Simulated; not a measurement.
**Run report: SnSiH₈O, geometry relaxation (part 1 of 2)**

- system: SnSiH₈O
- method: RKS PBE/def2-SVP

The input holds or restrains some coordinates. It belongs to a series of runs on one base structure; here: pulled along the bonds that form and break, towards end B.

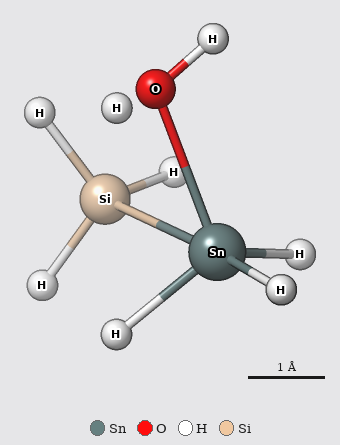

Fig. 1: The starting structure (ball-and-stick view, seen at a tilt). Sticks mark near contacts.

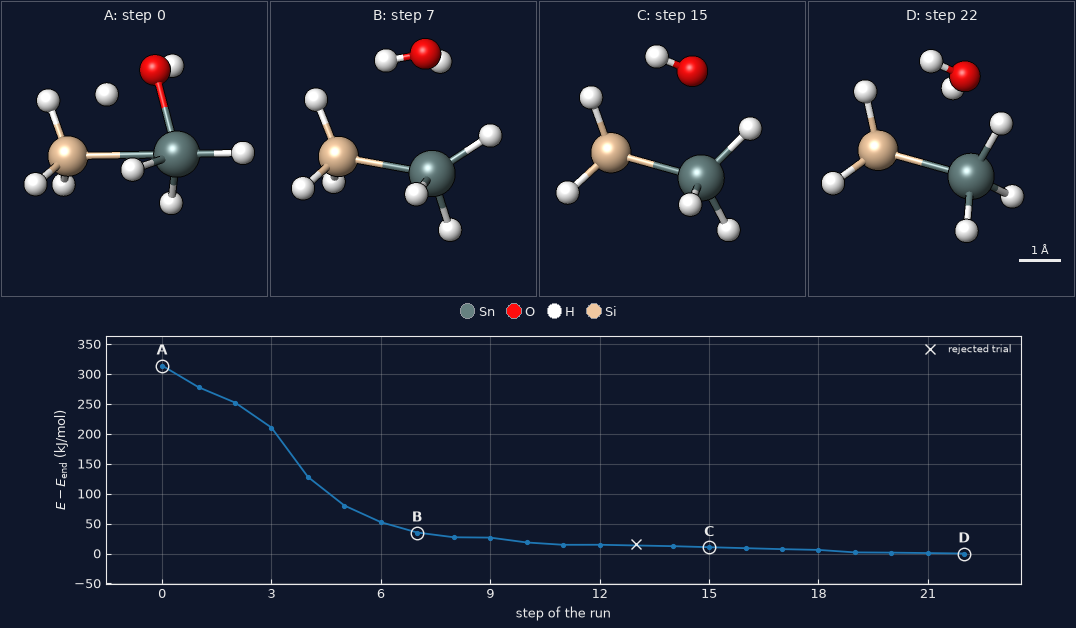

Fig. 2: Frames of the restrained relaxation (ball-and-stick view, seen at a tilt) above the curves, on which the letters mark them (the first geometry is step 0 here and step 1 in the log).

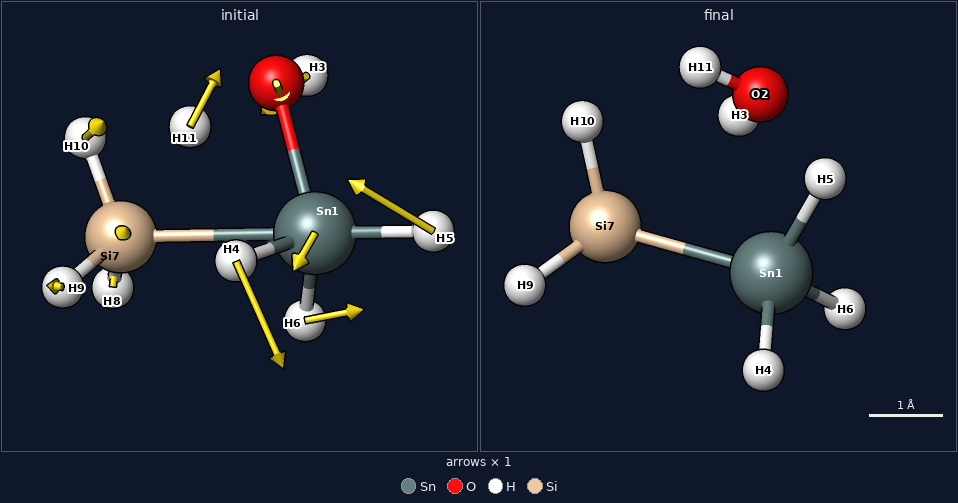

Fig. 3: Before (left) and after (right) the restrained relaxation, at one scale (ball-and-stick view, seen at a tilt). The yellow arrows give the displacements, at true length. Over 22 geometry steps the energy falls by 314.1 kJ/mol. The largest force component goes from 1.9 to 0.6 eV/Å. The line search rejected the trial step at point 13 (counted from 0) and went back. H4 moves most after the best rigid fit: 1.65 Å. By element the largest moves are H 1.65 Å, O 0.85 Å, Sn 0.69 Å, Si 0.30 Å. Distances before and after: Sn1–O2 2.310 → 3.160 Å, O2–H11 1.342 → 0.991 Å, Sn1–Si7 2.800 → 2.520 Å, Si7–H10 1.460 → 1.513 Å. New bonds form: O2–H11 (1.34 → 0.99 Å). Bonds break: Sn1–O2 (2.31 → 3.16 Å). Among the angles that change: H5–Sn1–Si7 176.6° → 111.4°, H4–Sn1–Si7 67.2° → 110.4°, H6–Sn1–Si7 72.8° → 110.9°. (Atoms are counted from 1 in the order of the input.)

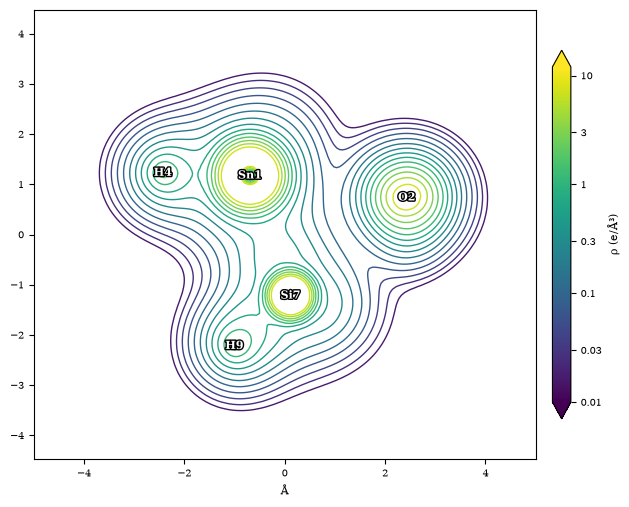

Fig. 4: Total electron density on the plane of atoms H4, Sn1 and Si7. Atoms in the plane: Sn, O, H and Si. Sn1···O2 (3.16 Å): ρ at the midpoint is about 0.09 e/Å³. Si–Sn (2.52 Å): ρ is about 0.52 e/Å³ halfway. Si–H (1.51 Å): ρ is about 0.74 e/Å³ halfway. Sn–H (1.74 Å): ρ is about 1.1 e/Å³ halfway, with its minimum of 0.69 e/Å³ about 1.1 Å from Sn.

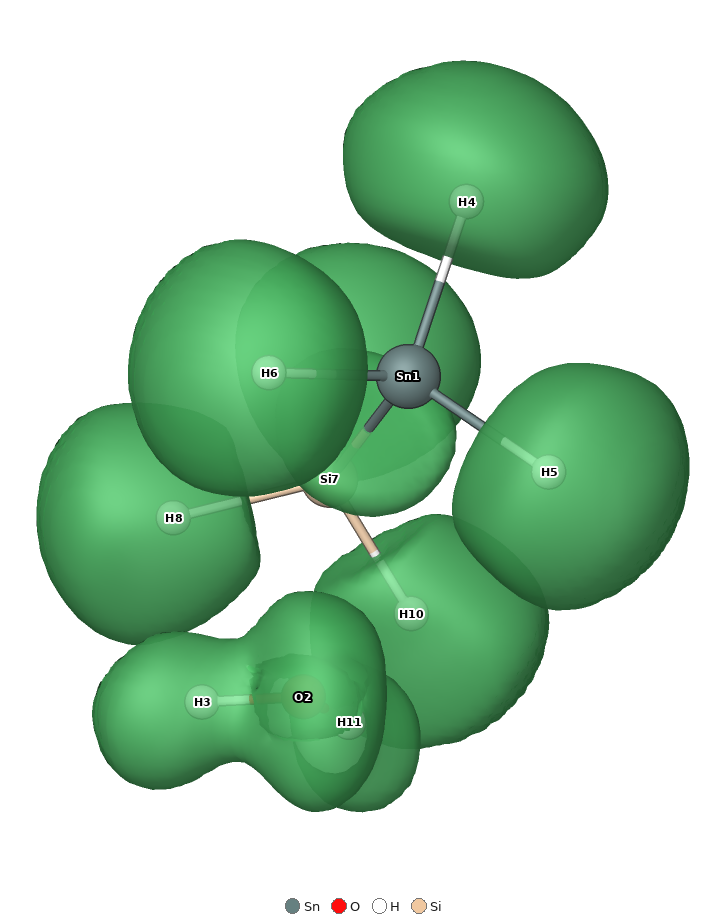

Fig. 5: Isosurface of the ELF at 0.75 (green), seen at an oblique angle. Core shells and regions of very low density are left out. Values along the shortest contacts: Sn1···O2 (3.16 Å): the ELF is only about 0.05 between them.

The input and output of the run follow.

### The input
```yaml
crystal:
  periodic: [false, false, false]
  atoms:
    - { symbol: Sn, position_ang: [0.0, 0.0, 0.0] }
    - { symbol: O, position_ang: [0.0, 0.0, 2.31] }
    - { symbol: H, position_ang: [-0.9095, -0.2814, 2.6471] }
    - { symbol: H, position_ang: [1.6408, 0.0, -0.5794] }
    - { symbol: H, position_ang: [-0.8195, 1.4198, -0.5794] }
    - { symbol: H, position_ang: [-0.8195, -1.4198, -0.5794] }
    - { symbol: Si, position_ang: [1.4614, -2.2192, 0.8829] }
    - { symbol: H, position_ang: [0.6427, -3.4219, 0.7607] }
    - { symbol: H, position_ang: [2.6646, -2.3656, 0.069] }
    - { symbol: H, position_ang: [1.84, -2.0289, 2.2801] }
    - { symbol: H, position_ang: [0.7294, -1.1076, 2.1073] }
basis:
  gaussian: { orbitals: def2-SVP }
hamiltonian:
  xc: pbe
relax:
  f_tol: 0.15
  max_steps: 25
  restrain:
    - { distance: [0, 6], at: 2.5, k: 30.0 }
    - { distance: [10, 1], at: 1.01, k: 30.0 }
    - { distance: [0, 1], at: 3.16, k: 30.0 }
    - { distance: [10, 6], at: 2.66, k: 30.0 }
output:
  orbitals: {}
```

Command:
```bash
dft run input.yaml --threads 2 --pin off --max-ram 3072MiB --backend cpu --events-out ev --progress --plain --runs-dir out
```

### Output
```
The last accepted step is kept in [file] (removed where the run ends without a failure and the disk answers)
Engine: dft, aarch64-unknown-linux-gnu
Functional definition: PBE
  parameter kappa = 0.804
  parameter beta = 0.06672455060314922
  exchange = pbe_x(kappa = kappa, mu = beta*pi^2/3)
  correlation = pbe_c(beta = beta)
1094 factors; their error is unknown
mean field evaluation 1: about -15865.8774 eV, gradient 5.1e1 eV
mean field evaluation 2: about -15813.8841 eV, gradient 1.5e2 eV
mean field evaluation 4: about -15870.6033 eV, gradient 1.4e1 eV
mean field evaluation 8: about -15871.2829 eV, gradient 1.4e-1 eV
mean field evaluation 16: about -15871.2387 eV, gradient 3.4e-4 eV
mean field -15871.23865749 eV, -583.2572627507 hartree, gradient 1.9e-5 eV, S^2 0.000000; 0 other end points of the search recorded, 0 dependent functions left out
the calculation of the forces begins
reference -15871.23870064 eV, -583.2572643366 hartree; 26, 26 occupied and 72, 72 virtual orbitals, 1094 factors
relax step   1: F+E_penalty+E_count = -15871.23865749 eV  Δ(F+E_penalty+E_count) = +0.000e0 eV  max|allowed force component| = 1.850e0 eV/Å  E_restraint = 24.71301058 eV  max|allowed force component, restraints' pulls added| = 2.576e1 eV/Å  Δτ_max = 0.0000 Å  (28 SCF iters, accepted)
  distance Sn 0 - Si 6 = 2.8000 Å
  distance H 10 - O 1 = 1.3416 Å
  distance Sn 0 - O 1 = 2.3100 Å
  distance H 10 - Si 6 = 1.8085 Å
these checks for a lower state are left out or cut short: starts, cluster_reference, orbital_swaps, neighbouring_geometries, increment
1094 factors; their error is unknown
mean field -15871.61362371 eV, -583.2710425051 hartree, gradient 7.3e-6 eV, S^2 0.000000; 0 other end points of the search recorded, 0 dependent functions left out
[... from here on the field's lines of each further geometry are left out, up to the last ...]
relax step   2: F+E_penalty+E_count = -15871.61362371 eV  Δ(F+E_penalty+E_count) = -3.750e-1 eV  max|allowed force component| = 2.552e0 eV/Å  E_restraint = 10.95106921 eV  max|allowed force component, restraints' pulls added| = 1.679e1 eV/Å  Δτ_max = 0.1948 Å  (35 SCF iters, accepted)
relax step   3: F+E_penalty+E_count = -15871.87901186 eV  Δ(F+E_penalty+E_count) = -2.654e-1 eV  max|allowed force component| = 3.673e0 eV/Å  E_restraint = 3.59405948 eV  max|allowed force component, restraints' pulls added| = 9.368e0 eV/Å  Δτ_max = 0.1947 Å  (35 SCF iters, accepted)
relax step   4: F+E_penalty+E_count = -15872.31301619 eV  Δ(F+E_penalty+E_count) = -4.340e-1 eV  max|allowed force component| = 3.474e0 eV/Å  E_restraint = 0.54235911 eV  max|allowed force component, restraints' pulls added| = 3.426e0 eV/Å  Δτ_max = 0.1944 Å  (30 SCF iters, accepted)
relax step   5: F+E_penalty+E_count = -15873.16742017 eV  Δ(F+E_penalty+E_count) = -8.544e-1 eV  max|allowed force component| = 1.898e0 eV/Å  E_restraint = 0.06837927 eV  max|allowed force component, restraints' pulls added| = 9.912e-1 eV/Å  Δτ_max = 0.1948 Å  (27 SCF iters, accepted)
relax step   6: F+E_penalty+E_count = -15873.66320015 eV  Δ(F+E_penalty+E_count) = -4.958e-1 eV  max|allowed force component| = 6.667e-1 eV/Å  E_restraint = 0.01720470 eV  max|allowed force component, restraints' pulls added| = 5.387e-1 eV/Å  Δτ_max = 0.1949 Å  (26 SCF iters, accepted)
relax step   7: F+E_penalty+E_count = -15873.95088322 eV  Δ(F+E_penalty+E_count) = -2.877e-1 eV  max|allowed force component| = 8.365e-1 eV/Å  E_restraint = 0.01179156 eV  max|allowed force component, restraints' pulls added| = 5.338e-1 eV/Å  Δτ_max = 0.1950 Å  (26 SCF iters, accepted)
relax step   8: F+E_penalty+E_count = -15874.13089037 eV  Δ(F+E_penalty+E_count) = -1.800e-1 eV  max|allowed force component| = 6.315e-1 eV/Å  E_restraint = 0.01161949 eV  max|allowed force component, restraints' pulls added| = 2.650e-1 eV/Å  Δτ_max = 0.2000 Å  (26 SCF iters, accepted)
relax step   9: F+E_penalty+E_count = -15874.21240729 eV  Δ(F+E_penalty+E_count) = -8.152e-2 eV  max|allowed force component| = 1.212e0 eV/Å  E_restraint = 0.00927613 eV  max|allowed force component, restraints' pulls added| = 1.064e0 eV/Å  Δτ_max = 0.1928 Å  (26 SCF iters, accepted)
relax step  10: F+E_penalty+E_count = -15874.21820274 eV  Δ(F+E_penalty+E_count) = -5.795e-3 eV  max|allowed force component| = 1.639e0 eV/Å  E_restraint = 0.00958171 eV  max|allowed force component, restraints' pulls added| = 1.694e0 eV/Å  Δτ_max = 0.1950 Å  (31 SCF iters, accepted)
relax step  11: F+E_penalty+E_count = -15874.30257619 eV  Δ(F+E_penalty+E_count) = -8.437e-2 eV  max|allowed force component| = 9.045e-1 eV/Å  E_restraint = 0.01012324 eV  max|allowed force component, restraints' pulls added| = 6.714e-1 eV/Å  Δτ_max = 0.1999 Å  (26 SCF iters, accepted)
relax step  12: F+E_penalty+E_count = -15874.34293354 eV  Δ(F+E_penalty+E_count) = -4.036e-2 eV  max|allowed force component| = 6.315e-1 eV/Å  E_restraint = 0.01038041 eV  max|allowed force component, restraints' pulls added| = 2.079e-1 eV/Å  Δτ_max = 0.2000 Å  (26 SCF iters, accepted)
relax step  13: F+E_penalty+E_count = -15874.34232875 eV  Δ(F+E_penalty+E_count) = +6.048e-4 eV  max|allowed force component| = 1.141e0 eV/Å  E_restraint = 0.00724511 eV  max|allowed force component, restraints' pulls added| = 9.349e-1 eV/Å  Δτ_max = 0.1974 Å  (26 SCF iters, accepted)
relax step  14: F+E_penalty+E_count = -15874.33656355 eV  Δ(F+E_penalty+E_count) = +5.765e-3 eV  max|allowed force component| = 1.327e0 eV/Å  E_restraint = 0.00770352 eV  max|allowed force component, restraints' pulls added| = 1.160e0 eV/Å  Δτ_max = 0.1920 Å  (26 SCF iters, rejected (line search))
relax step  15: F+E_penalty+E_count = -15874.36661064 eV  Δ(F+E_penalty+E_count) = -2.428e-2 eV  max|allowed force component| = 8.112e-1 eV/Å  E_restraint = 0.00924325 eV  max|allowed force component, restraints' pulls added| = 4.074e-1 eV/Å  Δτ_max = 0.0956 Å  (26 SCF iters, accepted)
relax step  16: F+E_penalty+E_count = -15874.38425995 eV  Δ(F+E_penalty+E_count) = -1.765e-2 eV  max|allowed force component| = 5.557e-1 eV/Å  E_restraint = 0.01266886 eV  max|allowed force component, restraints' pulls added| = 8.197e-2 eV/Å  Δτ_max = 0.0975 Å  (26 SCF iters, accepted)
relax step  17: F+E_penalty+E_count = -15874.40142151 eV  Δ(F+E_penalty+E_count) = -1.716e-2 eV  max|allowed force component| = 5.638e-1 eV/Å  E_restraint = 0.01276512 eV  max|allowed force component, restraints' pulls added| = 1.125e-1 eV/Å  Δτ_max = 0.1463 Å  (26 SCF iters, accepted)
relax step  18: F+E_penalty+E_count = -15874.41814200 eV  Δ(F+E_penalty+E_count) = -1.672e-2 eV  max|allowed force component| = 7.931e-1 eV/Å  E_restraint = 0.01092115 eV  max|allowed force component, restraints' pulls added| = 5.202e-1 eV/Å  Δτ_max = 0.1935 Å  (25 SCF iters, accepted)
relax step  19: F+E_penalty+E_count = -15874.43123455 eV  Δ(F+E_penalty+E_count) = -1.309e-2 eV  max|allowed force component| = 6.537e-1 eV/Å  E_restraint = 0.01290393 eV  max|allowed force component, restraints' pulls added| = 4.853e-1 eV/Å  Δτ_max = 0.1906 Å  (25 SCF iters, accepted)
relax step  20: F+E_penalty+E_count = -15874.47434919 eV  Δ(F+E_penalty+E_count) = -4.311e-2 eV  max|allowed force component| = 5.958e-1 eV/Å  E_restraint = 0.01188637 eV  max|allowed force component, restraints' pulls added| = 1.221e-1 eV/Å  Δτ_max = 0.2000 Å  (26 SCF iters, accepted)
```

Timing: the PBE/def2-SVP relaxation behind this (11 atoms in its input) took 34 s on 2 threads of Arm Neoverse V2, with a peak memory of 0.14 GiB. The host was shared, so the time is rough. The program was a development build.
